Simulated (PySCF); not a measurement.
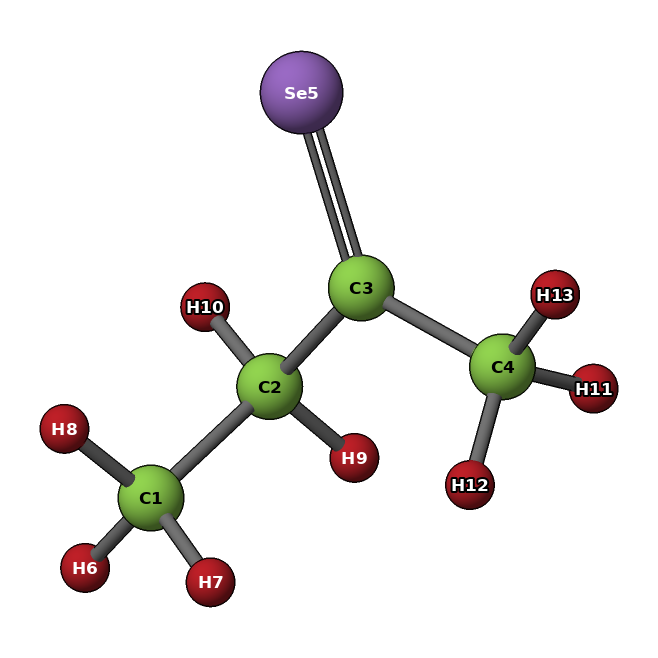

The questions are on ESP-fitted charges. Computed geometry: PBE0-D3(BJ)/def2-SVP optimisation. No frequency run is at hand to confirm it as a minimum. Properties computed with PBE0/pcSseg-1 in cyclohexane (IEF-PCM) (PySCF 2.14.0).

Give the ESP-fitted charges atom by atom.

```tsv
atom	value (e)
C1	−0.33
C2	0.11
C3	0.01
C4	−0.21
Se5	−0.21
H6	0.10
H7	0.10
H8	0.10
H9	0.05
H10	−0.01
H11	0.11
H12	0.12
H13	0.06
```

The PBE0/pcSseg-1 NMR shielding run behind this (13 atoms in its input) took 34 s of wall time on one thread (processor not recorded).
